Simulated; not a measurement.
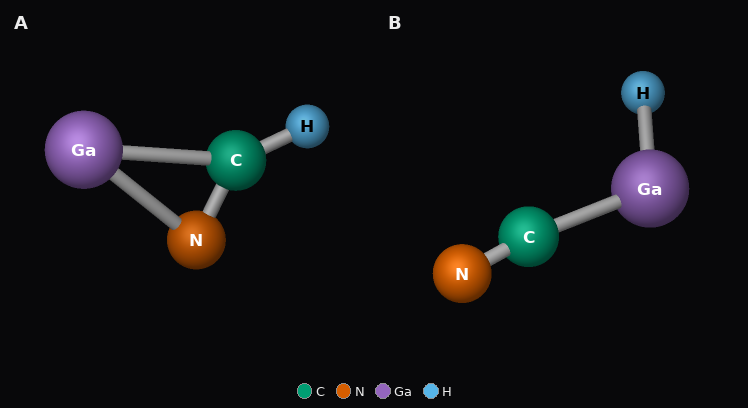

2 stationary structures of one formula. Charge 0, doublet. Geometries: PBE-D4/def2-SVP. Electronic energies: PBE-D4/def2-SVP, without zero-point energy. No frequency run is at hand to confirm each as a minimum.

### Rank them by energy, lowest first.

A is lowest (Cs); B lies 6.7 kcal/mol above it.

Of two timed runs behind this (inputs of 4 atoms), the shorter took 13 s of wall time and the longer 39 s, on 2 threads of Arm Neoverse V2. The hosts were shared, so the times are rough. The program was a development build.
